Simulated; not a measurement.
# I(V) of Zn(0001) / 5.0 Å / 3 layers Re(0001) / 4.5 Å / Zn(0001)

Aim: the current through Zn(0001) / 5.0 Å / 3 layers Re(0001) / 4.5 Å / Zn(0001) against voltage, with the density solved under bias.

Program: an electronic-structure code. Level of theory: plane-wave DFT, PBE, PAW files; density and current solved under bias between two reservoirs (Landauer), atoms on ideal sites; PAW set soft_1. Results are calculated unless marked as measured.

**1. Set-up**

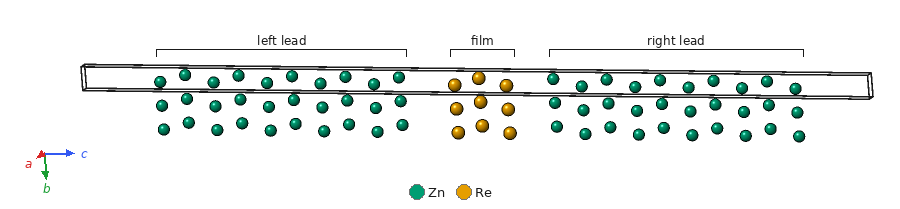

The starting structure, seen from the side, with the c axis across the page (zinc teal, rhenium orange). 1×3×1 cells are drawn.

The cell holds 23 atoms: 20 Zn and 3 Re. Cell: a = 2.665 Å, b = 2.665 Å, c = 72.806 Å, α = 90.0°, β = 90.0°, γ = 120.0°. It derives from Zn and Re. Regions: left lead, 10 atoms (10 Zn); right lead, 10 atoms (10 Zn); film, 3 atoms (3 Re). Vacuum lies along c.

**2. With a voltage probe of 50 meV**

The density is solved on a 8×8 mesh with one point along the slab's normal, since vacuum closes the cell; the transmission takes a finer 16×16 mesh, because tunnelling weighs small parts of the zone. The current is taken at 300 K, and the energy step of 0.036 eV resolves that Fermi function; the density is filled with the wider smearing of 0.1 eV, which the coarser mesh needs. The outer part of each lead acts as a reservoir. The middle film gets a voltage probe: a level width of 0.05 eV and a Fermi level of its own, at which no net current enters it.

Input file input.yaml:

```yaml
crystal:
  lattice:
    - [2.6648, 0.0, 0.0]
    - [-1.3324, 2.307784496, 0.0]
    - [0.0, 0.0, 72.8055011753]
  atoms:
    - { symbol: Zn, position: [0.3333333333, 0.6666666667, 0.0961465808] }
    - { symbol: Zn, position: [0.6666666667, 0.3333333333, 0.1301186016] }
    - { symbol: Zn, position: [0.3333333333, 0.6666666667, 0.1640906224] }
    - { symbol: Zn, position: [0.6666666667, 0.3333333333, 0.1980626432] }
    - { symbol: Zn, position: [0.3333333333, 0.6666666667, 0.232034664] }
    - { symbol: Zn, position: [0.6666666667, 0.3333333333, 0.2660066848] }
    - { symbol: Zn, position: [0.3333333333, 0.6666666667, 0.2999787056] }
    - { symbol: Zn, position: [0.6666666667, 0.3333333333, 0.3339507264] }
    - { symbol: Zn, position: [0.3333333333, 0.6666666667, 0.3679227471] }
    - { symbol: Zn, position: [0.6666666667, 0.3333333333, 0.4018947679] }
    - { symbol: Re, position: [0.3333333333, 0.6666666667, 0.4705708971] }
    - { symbol: Re, position: [0.6666666667, 0.3333333333, 0.5034338065] }
    - { symbol: Re, position: [0.3333333333, 0.6666666667, 0.5362967158] }
    - { symbol: Zn, position: [0.6666666667, 0.3333333333, 0.5981052321] }
    - { symbol: Zn, position: [0.3333333333, 0.6666666667, 0.6320772529] }
    - { symbol: Zn, position: [0.6666666667, 0.3333333333, 0.6660492736] }
    - { symbol: Zn, position: [0.3333333333, 0.6666666667, 0.7000212944] }
    - { symbol: Zn, position: [0.6666666667, 0.3333333333, 0.7339933152] }
    - { symbol: Zn, position: [0.3333333333, 0.6666666667, 0.767965336] }
    - { symbol: Zn, position: [0.6666666667, 0.3333333333, 0.8019373568] }
    - { symbol: Zn, position: [0.3333333333, 0.6666666667, 0.8359093776] }
    - { symbol: Zn, position: [0.6666666667, 0.3333333333, 0.8698813984] }
    - { symbol: Zn, position: [0.3333333333, 0.6666666667, 0.9038534192] }
kpoints:
  mp_grid: { grid: [8, 8, 1] }
hamiltonian:
  xc: pbe
  pseudopotentials: { kind: paw, paw: { folder: soft_1 } }
scf:
  occupations: { method: fermi_dirac, width: 0.1 }
  max_iter: 80
output:
  current_voltage:
    leads: [[4, 6], [17, 19]]
    bias: [0.5]
    kmesh: [16, 16]
    de: 0.036
    electrode_ends: [9, 13]
    voltage_probe: { sites: [10, 12], broadening: 0.05 }
  write_potential: true
  write_density: true
  volumetric_format: npy
```

Command:

```bash
$ dft run input.yaml --threads 4 --pin off --max-ram 15360MiB --backend cpu --events-out ev --progress --plain --runs-dir out
```

Numbers of over 12 decimals in the logs are rounded to 6 here.

Log:

```text
Engine: dft, aarch64-unknown-linux-gnu
Pseudopotentials: kind: paw
Pseudopotential: Zn, paw, valence charge 12, recommended cutoff 420 eV (normal), soft_1/Zn.paw
Pseudopotential: Re, paw, valence charge 15, recommended cutoff 420 eV (normal), soft_1/Re.paw
Functional definition: PBE
  parameter kappa = 0.804
  parameter beta = 0.066725
  exchange = pbe_x(kappa = kappa, mu = beta*pi^2/3)
  correlation = pbe_c(beta = beta)
Crystal: 23 atoms, lattice volume = 447.738 Å³
Basis set: ecut = 420 eV, 8937 PW (Γ)
Bands: 171, of which v1, the nominal top of the filled ones, is band 143 counted from 1 (142 counted from 0)
Symmetry: 6 space group operations
Space group: P3m1 (ITA 156), of the structure as read, at distance tolerance 7.7e-5 Å
k-points: 10 of 64 (time reversal used)
Non-local potential: Zn, projectors of the file, l = 0: 2, l = 1: 2, l = 2: 3, l = 3: 1
Non-local potential: Re, projectors of the file, l = 0: 3, l = 1: 2, l = 2: 2, l = 3: 1
PAW form: soft (Blöchl's): semilocal exchange-correlation on the pseudo side does not see the compensation charge
PAW one-centre angular grid: Zn, 590 points (default); XC on 64 Gauss nodes
PAW one-centre angular grid: Re, 590 points (default); XC on 64 Gauss nodes
Initial wavefunctions: pseudopotential atomic-orbital guess
Functional: x = pbe(κ = 0.804, μ = 0.219515), c = pbe(β = 0.066725)
SCF iter   1: F=—  HF=-98996.341655 eV  |F-HF|=—  |Δ(HF+E_count)|=         —  Δρ=7.15e-2  dr2=2.82e3  ethr=3.10e-3  ⟨swp⟩=8.5  Hψ=8251  notcnv=0  defer=51
preconditioner: auto → LDOS  [metal: Δε(μ)=0.080 eV  Ē_g=8.808 eV  σ=0.100 eV  W_gap=0.19  n_scr=58 (ndim 8)  ℏωp=28.4 eV  f_vac=0.187  D(μ)=9.05/eV (n_scr^D=44)  β→1.0]
SCF iter   2: F=—  HF=-98994.355084 eV  |F-HF|=—  |Δ(HF+E_count)|=    1.99e0  Δρ=9.07e-2  dr2=2.99e2  ethr=3.10e-3  ⟨swp⟩=3.3  Hψ=3909  notcnv=0  defer=86
SCF iter   3: F=—  HF=-98985.587319 eV  |F-HF|=—  |Δ(HF+E_count)|=    8.77e0  Δρ=1.58e-2  dr2=5.48e0  ethr=3.10e-3  ⟨swp⟩=3.0  Hψ=3545  notcnv=0  defer=78
SCF iter   4: F=—  HF=-98985.309213 eV  |F-HF|=—  |Δ(HF+E_count)|=   2.78e-1  Δρ=7.23e-3  dr2=1.69e0  ethr=1.92e-3  ⟨swp⟩=2.0  Hψ=2298  notcnv=0  defer=82
SCF iter   5: F=—  HF=-98985.277877 eV  |F-HF|=—  |Δ(HF+E_count)|=   3.13e-2  Δρ=1.51e-3  dr2=6.58e-2  ethr=5.92e-4  ⟨swp⟩=1.9  Hψ=1726  notcnv=0  defer=84
SCF iter   6: F=—  HF=-98985.274340 eV  |F-HF|=—  |Δ(HF+E_count)|=   3.54e-3  Δρ=6.97e-4  dr2=3.30e-3  ethr=2.31e-5  ⟨swp⟩=2.1  Hψ=3162  notcnv=0  defer=74
SCF iter   7: F=—  HF=-98985.274439 eV  |F-HF|=—  |Δ(HF+E_count)|=   9.91e-5  Δρ=3.91e-4  dr2=6.32e-4  ethr=1.16e-6  ⟨swp⟩=2.0  Hψ=2850  notcnv=0  defer=74
SCF iter   8: F=—  HF=-98985.274415 eV  |F-HF|=—  |Δ(HF+E_count)|=   2.38e-5  Δρ=6.58e-5  dr2=2.65e-4  ethr=2.22e-7  ⟨swp⟩=2.0  Hψ=2765  notcnv=0  defer=74
SCF iter   9: F=—  HF=-98985.274412 eV  |F-HF|=—  |Δ(HF+E_count)|=   2.88e-6  Δρ=2.98e-5  dr2=1.92e-5  ethr=9.29e-8  ⟨swp⟩=1.0  Hψ=1636  notcnv=0  defer=74
SCF iter  10: F=—  HF=-98985.274387 eV  |F-HF|=—  |Δ(HF+E_count)|=   2.50e-5  Δρ=1.02e-5  dr2=1.16e-6  ethr=6.72e-9  ⟨swp⟩=2.0  Hψ=2923  notcnv=0  defer=74
SCF iter  11: F=—  HF=-98985.274388 eV  |F-HF|=—  |Δ(HF+E_count)|=   1.31e-7  Δρ=5.29e-6  dr2=1.42e-7  ethr=4.08e-10  ⟨swp⟩=2.3  Hψ=3028  notcnv=0  defer=74
SCF iter  12: F=-98985.274388 eV  HF=-98985.274388 eV  |F-HF|=1.27e-9  |Δ(HF+E_count)|=   3.27e-8  Δρ=1.89e-6  dr2=1.55e-8  ethr=3.51e-11  ⟨swp⟩=13.4  Hψ=6964  notcnv=0
SCF 1 converged in 12 iterations: F = -98985.274388 eV  dr2 = 1.55e-8
  greatest PAW one-centre occupation: 1.000 electrons in one spin orbital (limit 2), on the Re atom at site 11 (counted from 0), in its partial waves of l = 0
bias +0 V, iteration  1: dr2 5.88e-2 eV, mean Fermi level 8.8746 eV
bias +0 V, iteration  2: dr2 1.12e-3 eV, mean Fermi level 8.8691 eV
bias +0 V, iteration  3: dr2 1.25e-3 eV, mean Fermi level 8.8712 eV
bias +0 V, iteration  4: dr2 2.69e-5 eV, mean Fermi level 8.8706 eV
bias +0 V, iteration  5: dr2 2.55e-6 eV, mean Fermi level 8.8706 eV
bias +0 V, iteration  6: dr2 3.61e-7 eV, mean Fermi level 8.8706 eV
bias +0 V, iteration  7: dr2 1.52e-7 eV, mean Fermi level 8.8706 eV
bias +0 V, iteration  8: dr2 1.31e-8 eV, mean Fermi level 8.8706 eV
transmission: 153 of 1530 steps passed
transmission: 306 of 1530 steps passed
[...]
transmission: 1530 of 1530 steps passed
bias +0.5 V, iteration  1: dr2 7.92e1 eV, mean Fermi level 8.9291 eV
bias +0.5 V, iteration  2: dr2 1.87e1 eV, mean Fermi level 8.9018 eV
bias +0.5 V, iteration  3: dr2 1.37e0 eV, mean Fermi level 8.8906 eV
bias +0.5 V, iteration  4: dr2 5.81e-3 eV, mean Fermi level 8.8871 eV
bias +0.5 V, iteration  5: dr2 5.43e-4 eV, mean Fermi level 8.8860 eV
bias +0.5 V, iteration  6: dr2 1.08e-5 eV, mean Fermi level 8.8858 eV
bias +0.5 V, iteration  7: dr2 5.70e-6 eV, mean Fermi level 8.8857 eV
bias +0.5 V, iteration  8: dr2 7.96e-7 eV, mean Fermi level 8.8857 eV
bias +0.5 V, iteration  9: dr2 1.39e-7 eV, mean Fermi level 8.8857 eV
bias +0.5 V, iteration 10: dr2 1.64e-8 eV, mean Fermi level 8.8857 eV
transmission: 156 of 1560 steps passed
transmission: 312 of 1560 steps passed
[...]
transmission: 1560 of 1560 steps passed
bias +0.5 V, iteration  1: dr2 7.27e0 eV, mean Fermi level 8.8402 eV
bias +0.5 V, iteration  2: dr2 9.65e-1 eV, mean Fermi level 8.8557 eV
bias +0.5 V, iteration  3: dr2 3.53e-2 eV, mean Fermi level 8.8645 eV
bias +0.5 V, iteration  4: dr2 7.40e-4 eV, mean Fermi level 8.8658 eV
bias +0.5 V, iteration  5: dr2 7.38e-5 eV, mean Fermi level 8.8662 eV
bias +0.5 V, iteration  6: dr2 4.96e-6 eV, mean Fermi level 8.8662 eV
bias +0.5 V, iteration  7: dr2 5.73e-7 eV, mean Fermi level 8.8662 eV
bias +0.5 V, iteration  8: dr2 5.38e-8 eV, mean Fermi level 8.8662 eV
transmission: 156 of 1560 steps passed
transmission: 312 of 1560 steps passed
[...]
transmission: 1560 of 1560 steps passed
bias +0.5 V, iteration  1: dr2 1.42e0 eV, mean Fermi level 8.8891 eV
bias +0.5 V, iteration  2: dr2 3.45e-1 eV, mean Fermi level 8.8833 eV
bias +0.5 V, iteration  3: dr2 9.32e-3 eV, mean Fermi level 8.8771 eV
bias +0.5 V, iteration  4: dr2 5.32e-4 eV, mean Fermi level 8.8775 eV
bias +0.5 V, iteration  5: dr2 3.97e-5 eV, mean Fermi level 8.8777 eV
bias +0.5 V, iteration  6: dr2 1.03e-6 eV, mean Fermi level 8.8777 eV
bias +0.5 V, iteration  7: dr2 2.85e-7 eV, mean Fermi level 8.8776 eV
bias +0.5 V, iteration  8: dr2 1.69e-8 eV, mean Fermi level 8.8776 eV
transmission: 156 of 1560 steps passed
transmission: 312 of 1560 steps passed
[...]
transmission: 1560 of 1560 steps passed
WARN: The output density's exchange-correlation potential varies sharply where the density is thin. Do not read a vacuum level from v_tot or v_xc, or from such a field of the output density. On a cell that repeats whose density bears no net charge and no dipole along the vacuum's axis use v_es (v_loc + v_h of the components); under efield.dipole_correction with no amplitude use v_es + v_field, which holds any externa [...]
SCF converged after 12 iterations
Free energy (F): -98985.274388 eV
Harris-Foulkes:  -98985.274388 eV  (|F-HF|=1.27e-9)
Internal energy: -98984.974909 eV  (E = F + TS)
E sigma→0 (E₀):  -98985.124648 eV
Entropy (-TS):   -0.299478 eV (-13.021 meV/atom)
Fermi energy:    8.876159 eV
--- Per-component energies (eV) ---
  E_band       = -409.301497
  E_kinetic    = 4503.497051
  E_local      = -347449.864063  (includes V_loc(G=0)·N_el)
  E_nonlocal   = 16583.063589
  E_hartree    = 168317.819320
  E_xc         = -2635.584018
  E_vxc        = -1887.253457  (∫ρ·V_xc dr)
  E_paw        = -64031.064719  (= ΣΔE_a)
  E_vpaw       = -8794.363513  (= ΣTr[D̂ρ^β])
  E_aug_tail   = -0.005204  (compensation charges beyond the density's cutoff)
  E_ewald      = 125727.163134
  E_smearing   = -0.299478  (= −TS)
  E_closure    = -0.000000  (closes the sum)
  Σ components = -98985.274388   (vs F -98985.274388, Δ=0.00e0)
--- Band table (eV; the first three rows and the last of 10) ---
  k-point 0: bands = [... 139 lower, 7.1133, 7.1133, 7.2451, 7.3636, 7.4234, 7.4234, 7.6424, 7.6424, ... 24 higher]
  k-point 1: bands = [... 139 lower, 6.5574, 6.9411, 7.1069, 7.5517, 7.6363, 7.7355, 7.9568, 8.0010, ... 24 higher]
  k-point 2: bands = [... 139 lower, 6.8601, 6.8742, 8.1266, 8.2044, 8.3122, 8.7271, 9.2119, 9.2843, ... 24 higher]
  k-point 9: bands = [... 139 lower, 9.1451, 9.1452, 9.1606, 9.1619, 9.8133, 10.2529, 10.2858, 10.2925, ... 24 higher]
--- Current–voltage curve ---
  leads      : [4, 6] from 7.00 to 29.26 and [17, 19] from 43.55 to 65.81 Å, reservoirs outside 21.17 and 51.64
  electrodes : end at 29.26 and 43.55 Å
  density    : 206 bands, filled at a thermal energy of 1.000e-1 eV; current at 300 K
  bias (V)   current (A)   every other point   every other energy   edges, levels   drop (V)   electrons moved   misfit (meV)   iterations
        +0      0.0000e0            0.0000e0             0.0000e0        0.0000e0     +0.000            0.00e0           57.8   8
      +0.5     5.6745e-7           7.3880e-7            5.6891e-7      2.1323e-11     +0.489           4.48e-3           57.4   26
  At 0 V the conductance is 9.3296e-7 S, 1.5171e13 S/m².
```

Wall time 8.1 min (4 threads of Arm Neoverse V1, shared host); peak memory 2.5 GiB.

Reading the cycles: dr2 is the Hartree energy of the density residual (eV), the measure of convergence; HF is the Harris–Foulkes estimate of the energy, which meets the free energy F at convergence.

Numbers from this step:

| Property | Result |
| --- | --- |
| free energy | -98985.2744 eV |
| energy at zero smearing | -98985.1246 eV |
| Fermi energy | 8.876 eV |
| conductance at 0 V | 1.52e13 S/m² |
| conductance at 0 V per cell | 0.01204 G₀ |
| current at 0.5 V | 5.67e-7 A |
| voltage drop at 0.5 V | 0.4889 V |
| cell area | 6.150 Å² |
| I/V at the lowest positive bias, per cell | 0.01465 G₀ |

Cell area 6.150 Å². Table of current through one cell, I by bias:

```csv
bias (V),"current through one cell, I (μA)"
0.000,0
0.500,0.567
```

Curves for up to five of the biases; the window between the two Fermi levels is ±V/2. Table of transmission per spin, zone mean by energy, zero at the mean Fermi level; read off at these points:

```csv
energy (eV),0 V,0.5 V
-0.540,-,0.0144
-0.432,-,0.00884
-0.288,0.00776,0.00564
-0.180,0.00559,0.00428
-0.072,0.00477,0.00405
0.000,0.00427,0.00426
0.072,0.00471,0.00411
0.180,0.00578,0.00716
0.288,0.0113,0.0135
0.432,-,0.0274
0.540,-,0.0406
```

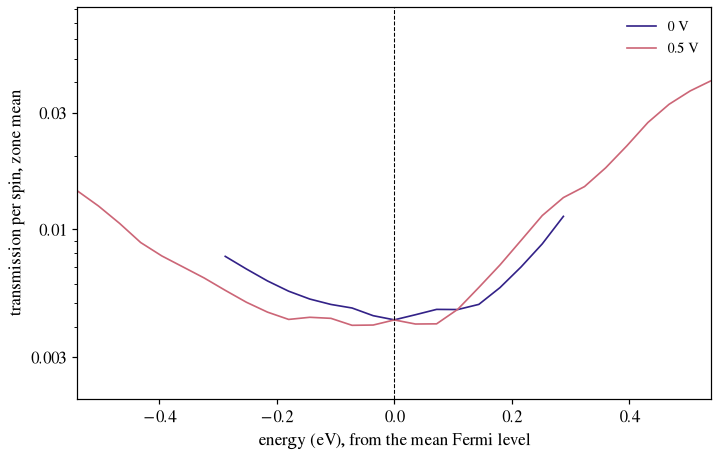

Transmission per spin, zone mean against energy.

The open channels of the leads at 0 V, zone mean by energy, zero at the Fermi level:

```csv
energy (eV),channels left,channels right
-0.288,0.730,0.730
-0.252,0.730,0.730
-0.216,0.730,0.730
-0.180,0.730,0.730
-0.144,0.730,0.730
-0.108,0.684,0.684
-0.072,0.684,0.684
-0.036,0.684,0.684
0.000,0.660,0.660
0.036,0.660,0.660
0.072,0.660,0.660
0.108,0.660,0.660
0.144,0.637,0.637
0.180,0.637,0.637
0.216,0.637,0.637
0.252,0.602,0.602
0.288,0.566,0.566
```

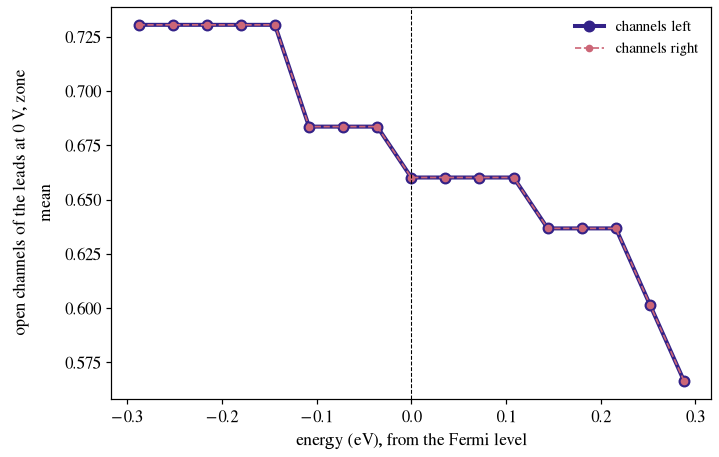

Open channels of the leads at 0 V, zone mean, plotted against energy.

The Hartree potential energy less that at 0 V, planar mean, 0.5 V by z:

```csv
z (Å),"Hartree potential energy less that at 0 V, planar mean, 0.5 V (eV)"
0,-3.3e-4
5,0.227
10,0.256
15,0.255
20,0.251
25,0.247
30,0.244
35,-0.0392
40,-0.0458
45,-0.240
50,-0.238
55,-0.236
60,-0.242
65,-0.239
70,-0.130
```

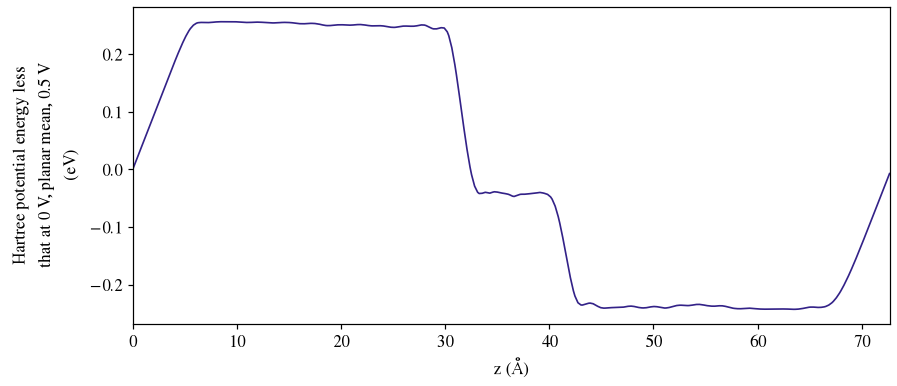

Hartree potential energy less that at 0 V, planar mean, 0.5 V, plotted against z.

The biased cycles converged, and the potential of a lead differs from one period to the next by at most 58 meV, more than the few hundredths of an eV wanted.

By hand: at 0.5 V the transmission averages 0.00499 per spin between −V/2 and V/2, so I ≈ G0 T V = 7.748×10⁻⁵ S × 0.00499 × 0.5 V = 1.9e-7 A, against 5.7e-7 A from the program's sum. The listed transmission is the coherent part alone; the rest of the current passes by way of the voltage probe.

(Part 1 of 2 ends here.)

[Logs are printed without paths, hosts, clocks, repeated set-up lines and the standing remarks that a program may print on its own settings, such as how far it seeks lower states.]

[Hosts, paths, dates, database ids (printed as entryN), source tags and the programs' standing remarks are cut or masked in the printed files.]
